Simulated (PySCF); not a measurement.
## Run report: C4F6O3, geometry relaxation

- system: C4F6O3
- method: PBE0-D3(BJ)/def2-SVP geometry optimisation from a GFN2-xTB Hessian, gas phase (PySCF 2.14.0)

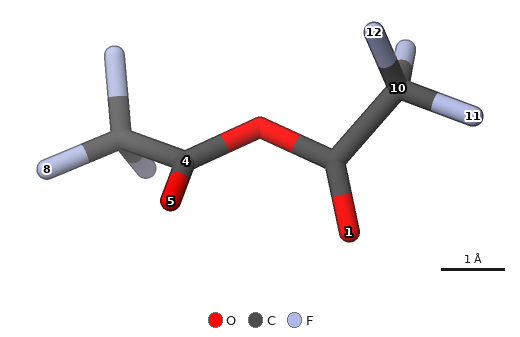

Fig. 1: The input geometry (stick view, seen at a tilt; atoms are numbered from 1 in the order of the input). Bond lengths as drawn: C–C 1.56 Å, C–F 1.33 Å and C–O 1.18 to 1.37 Å.

The input
```
{"job": {"kind": "geom", "xc": "PBE0", "basis": "def2-SVP", "d3": "d3bj", "grid": 1, "maxiter": 40}, "charge": 0, "multiplicity": 1}
O      1.505130    -1.562655     0.806521
C      1.235775    -0.590033     0.198876
O      0.002575    -0.030962     0.019646
C     -0.997478    -0.156773     0.941347
O     -0.891020    -0.287347     2.107262
C     -2.347120    -0.092741     0.157478
F     -2.417693    -1.076494    -0.739493
F     -3.377967    -0.208474     0.983757
F     -2.460279     1.065350    -0.492901
C      2.257295     0.310054    -0.567213
F      3.489558    -0.164025    -0.442128
F      2.237803     1.554864    -0.090367
F      1.958889     0.362802    -1.865373
```

The first line tells a small driver script what to run in PySCF; the rest is the geometry in Å.

Run as:
```bash
OMP_NUM_THREADS=1 python <driver script> task.json out
```

Output
```
step      E/eV     max force
  0    -26543.61362   1.1514
  1    -26543.67231   0.3053
  2    -26543.67843   0.2132
  3    -26543.68230   0.2328
  4    -26543.68043   0.6884
  5    -26543.68436   0.1170
  6    -26543.68551   0.1973
  7    -26543.68571   0.2122
  8    -26543.68640   0.0816
  9    -26543.68670   0.0955
 10    -26543.68687   0.1224
 11    -26543.68686   0.1093
 12    -26543.68691   0.0298
 13    -26543.68699   0.0317
 14    -26543.68699   0.0162
```

Trajectory as extended XYZ (Å, eV, eV/Å), 8 of the 15 frames kept, from step=0 to step=14
```
13
Properties=species:S:1:pos:R:3:forces:R:3 step=0 energy=-26543.61362
O     1.5051   -1.5627    0.8065   -0.1970  -0.1080   0.1010
C     1.2358   -0.5900    0.1989    0.6350   0.8960  -0.3460
O     0.0026   -0.0310    0.0196    0.0580  -0.1650   0.2630
C    -0.9975   -0.1568    0.9413   -0.8540  -0.2250  -0.7270
O    -0.8910   -0.2873    2.1073    0.2190   0.0010   0.0810
C    -2.3471   -0.0927    0.1575   -0.5090   0.1500  -0.0180
F    -2.4177   -1.0765   -0.7395    0.2850   0.1480   0.2880
F    -3.3780   -0.2085    0.9838    0.4690   0.0060  -0.0240
F    -2.4603    1.0654   -0.4929    0.2250  -0.1850   0.1870
C     2.2573    0.3101   -0.5672    0.4430   0.0460  -0.2830
F     3.4896   -0.1640   -0.4421   -0.4480  -0.0600   0.1110
F     2.2378    1.5549   -0.0904   -0.1960  -0.3790   0.0690
F     1.9589    0.3628   -1.8654   -0.1300  -0.1240   0.2970
13
Properties=species:S:1:pos:R:3:forces:R:3 step=2 energy=-26543.67843
O     1.5147   -1.4794    0.8660    0.0650  -0.1320   0.1170
C     1.2522   -0.5328    0.2138   -0.1990   0.0560  -0.0520
O    -0.0010   -0.0274    0.0017   -0.0170   0.0160  -0.0320
C    -1.0135   -0.2232    0.8985    0.1250   0.0200   0.1570
O    -0.8855   -0.4392    2.0545   -0.0560   0.0040  -0.1780
C    -2.3563   -0.0717    0.1617    0.0720  -0.0030   0.0080
F    -2.4493   -1.0182   -0.7662   -0.0490   0.0260  -0.0030
F    -3.3482   -0.1969    1.0176   -0.0420   0.0040  -0.0150
F    -2.4293    1.1153   -0.4282   -0.0080  -0.0400   0.0230
C     2.2621    0.3101   -0.5794   -0.0540   0.0840  -0.0160
F     3.4793   -0.1414   -0.3609    0.0210   0.0430  -0.0690
F     2.1806    1.5769   -0.1826    0.0770  -0.0630  -0.0420
F     1.9898    0.2514   -1.8792    0.0660  -0.0150   0.1030
13
Properties=species:S:1:pos:R:3:forces:R:3 step=4 energy=-26543.68043
O     1.5653   -1.3820    1.0204   -0.1740   0.5210  -0.4150
C     1.2674   -0.4971    0.2867    0.2840  -0.3100   0.2110
O     0.0079   -0.0281    0.0382    0.0130  -0.0940   0.1700
C    -1.0237   -0.2533    0.9088   -0.0550  -0.0600   0.1470
O    -0.9351   -0.5129    2.0601    0.0100   0.0690  -0.3070
C    -2.3478   -0.0748    0.1390   -0.0770   0.0560  -0.1010
F    -2.4286   -0.9791   -0.8348    0.0580   0.1070   0.1290
F    -3.3657   -0.2330    0.9604    0.0420   0.0210  -0.0310
F    -2.4034    1.1401   -0.4017    0.0220  -0.1670   0.0910
C     2.2520    0.3061   -0.5956    0.0350  -0.0750  -0.0820
F     3.4662   -0.1983   -0.5020   -0.0910  -0.0190   0.0410
F     2.2790    1.5736   -0.1955   -0.0810  -0.0990  -0.0210
F     1.8618    0.2622   -1.8666    0.0130   0.0510   0.1680
13
Properties=species:S:1:pos:R:3:forces:R:3 step=6 energy=-26543.68551
O     1.5593   -1.3970    0.9922   -0.0390   0.1540  -0.1170
C     1.2665   -0.5071    0.2703    0.0230  -0.0950   0.0690
O     0.0057   -0.0353    0.0309    0.0570  -0.0120  -0.0140
C    -1.0215   -0.2423    0.9067   -0.0440   0.0120  -0.1360
O    -0.9239   -0.4810    2.0577    0.0040  -0.0310   0.1310
C    -2.3488   -0.0747    0.1418   -0.0220   0.0070  -0.0200
F    -2.4241   -0.9896   -0.8204    0.0030   0.0580   0.0680
F    -3.3619   -0.2292    0.9701    0.0250   0.0090  -0.0420
F    -2.4122    1.1318   -0.4102    0.0090  -0.0630   0.0420
C     2.2520    0.3036   -0.5937    0.0230   0.0050  -0.0080
F     3.4654   -0.1992   -0.4830   -0.0650   0.0330  -0.0220
F     2.2607    1.5667   -0.1777    0.0050  -0.0720  -0.0150
F     1.8784    0.2770   -1.8673    0.0220  -0.0060   0.0650
13
Properties=species:S:1:pos:R:3:forces:R:3 step=8 energy=-26543.68640
O     1.5660   -1.3822    1.0039    0.0060   0.0100   0.0080
C     1.2688   -0.4985    0.2791    0.0190  -0.0270  -0.0190
O     0.0084   -0.0290    0.0421   -0.0510   0.0000   0.0170
C    -1.0255   -0.2502    0.9095    0.0610  -0.0040   0.0540
O    -0.9360   -0.5045    2.0596    0.0060   0.0010  -0.0520
C    -2.3460   -0.0747    0.1392    0.0010  -0.0030  -0.0240
F    -2.4218   -0.9932   -0.8177   -0.0060   0.0050   0.0000
F    -3.3647   -0.2178    0.9607   -0.0190   0.0040   0.0060
F    -2.3959    1.1282   -0.4183   -0.0050   0.0060   0.0120
C     2.2495    0.3047   -0.5958   -0.0080  -0.0150  -0.0120
F     3.4598   -0.2053   -0.5043    0.0020  -0.0110   0.0090
F     2.2733    1.5650   -0.1769   -0.0060   0.0140  -0.0140
F     1.8595    0.2808   -1.8637    0.0000   0.0200   0.0160
13
Properties=species:S:1:pos:R:3:forces:R:3 step=10 energy=-26543.68687
O     1.5822   -1.3607    1.0333   -0.0280   0.0910  -0.0770
C     1.2737   -0.4970    0.2877    0.0160  -0.0650   0.0470
O     0.0074   -0.0456    0.0403    0.0300  -0.0150   0.0030
C    -1.0254   -0.2636    0.9078   -0.0180  -0.0010  -0.0050
O    -0.9378   -0.5266    2.0556   -0.0010  -0.0050   0.0010
C    -2.3457   -0.0699    0.1375   -0.0040   0.0000   0.0050
F    -2.4262   -0.9714   -0.8352    0.0020   0.0160   0.0130
F    -3.3674   -0.2206    0.9549    0.0100   0.0000  -0.0050
F    -2.3885    1.1434   -0.3986    0.0030  -0.0160   0.0140
C     2.2463    0.3025   -0.6001   -0.0030   0.0030  -0.0010
F     3.4601   -0.1994   -0.5035   -0.0130   0.0040  -0.0090
F     2.2626    1.5684   -0.1958    0.0000  -0.0110   0.0000
F     1.8541    0.2641   -1.8666    0.0090   0.0000   0.0150
13
Properties=species:S:1:pos:R:3:forces:R:3 step=12 energy=-26543.68691
O     1.5952   -1.3389    1.0549   -0.0110   0.0180  -0.0210
C     1.2773   -0.4926    0.2949   -0.0020  -0.0170   0.0150
O     0.0070   -0.0565    0.0410    0.0160  -0.0070  -0.0010
C    -1.0275   -0.2760    0.9065   -0.0020   0.0000  -0.0020
O    -0.9435   -0.5491    2.0522    0.0010  -0.0080   0.0110
C    -2.3452   -0.0669    0.1365    0.0100   0.0050   0.0080
F    -2.4305   -0.9573   -0.8447    0.0010  -0.0180  -0.0210
F    -3.3696   -0.2181    0.9496   -0.0080  -0.0070   0.0230
F    -2.3778    1.1516   -0.3868   -0.0020   0.0160  -0.0010
C     2.2438    0.3017   -0.6034   -0.0010  -0.0090   0.0010
F     3.4587   -0.1970   -0.5075    0.0060  -0.0020  -0.0030
F     2.2591    1.5698   -0.2081   -0.0020   0.0230   0.0070
F     1.8483    0.2529   -1.8679   -0.0060   0.0060  -0.0150
13
Properties=species:S:1:pos:R:3:forces:R:3 step=14 energy=-26543.68699
O     1.5914   -1.3415    1.0516    0.0050  -0.0080   0.0030
C     1.2763   -0.4927    0.2938   -0.0020   0.0050  -0.0090
O     0.0073   -0.0536    0.0405    0.0030   0.0000  -0.0030
C    -1.0270   -0.2725    0.9064   -0.0050  -0.0010  -0.0090
O    -0.9425   -0.5430    2.0526    0.0040  -0.0070   0.0140
C    -2.3455   -0.0676    0.1367   -0.0010  -0.0050   0.0090
F    -2.4277   -0.9577   -0.8457   -0.0010  -0.0030  -0.0020
F    -3.3684   -0.2239    0.9512    0.0000  -0.0060   0.0040
F    -2.3839    1.1513   -0.3855    0.0010   0.0090   0.0010
C     2.2449    0.3010   -0.6029   -0.0010   0.0060  -0.0020
F     3.4590   -0.1996   -0.5061   -0.0020   0.0040  -0.0040
F     2.2615    1.5695   -0.2071    0.0000   0.0000   0.0030
F     1.8503    0.2537   -1.8680   -0.0020   0.0040  -0.0040
```

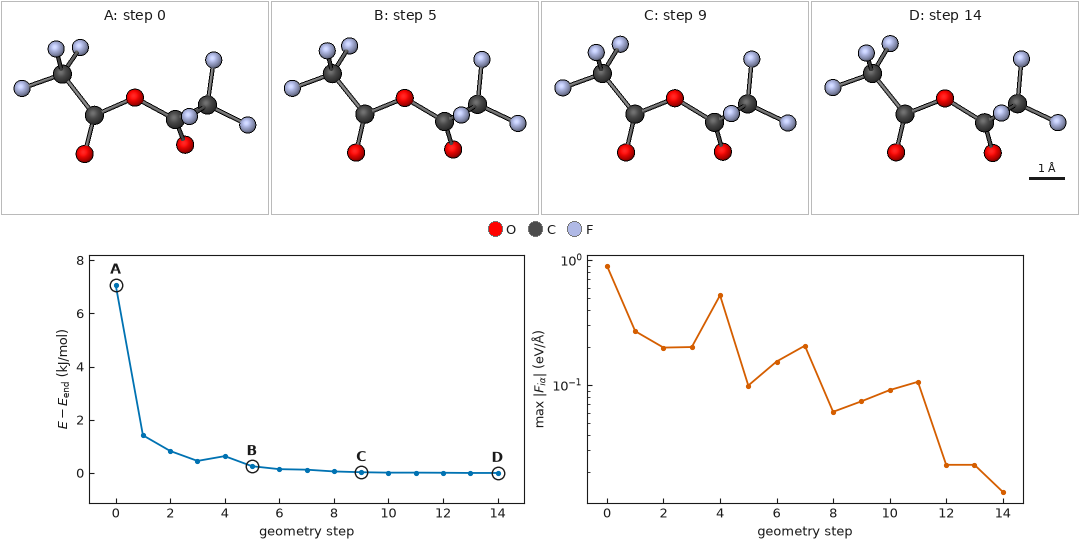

Fig. 2: Frames of the relaxation (ball-and-stick view, seen at an oblique angle) above the curves, on which the letters mark them (steps are counted from 0).

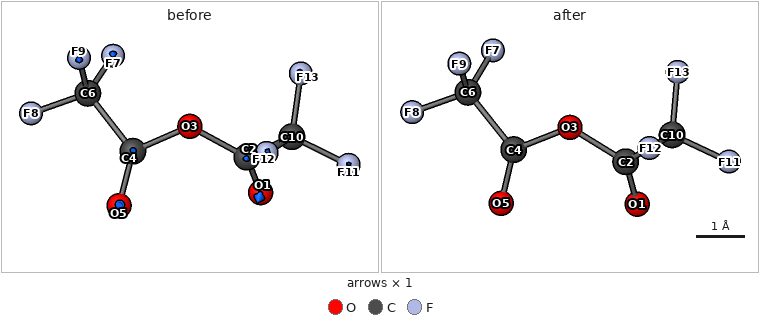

Fig. 3: Before (left) and after (right) the relaxation, at one scale (ball-and-stick view, seen at an oblique angle). The blue arrows give the displacements, at true length. Over 14 geometry steps the energy falls by 7.08 kJ/mol. Largest force component: 0.9 eV/Å at the start, 0.014 eV/Å at the end. O1 moves most after the best rigid fit: 0.34 Å. Largest moves by element: O 0.34 Å, F 0.16 Å, C 0.14 Å. Distances before and after: C2–C10 1.562 → 1.540 Å, C10–F11 1.326 → 1.317 Å, C10–F12 1.333 → 1.329 Å. (Atoms are counted from 1 in the order of the input.)

Key numbers

```tsv
quantity	value
outcome	converged
total energy	−975.462513 hartree
hardware	1 CPU thread, shared host
wall time	4.1 min
peak memory	0.8 GiB
```

Hardware: one thread of Intel Xeon Platinum 8488C. The machine was shared with other jobs.
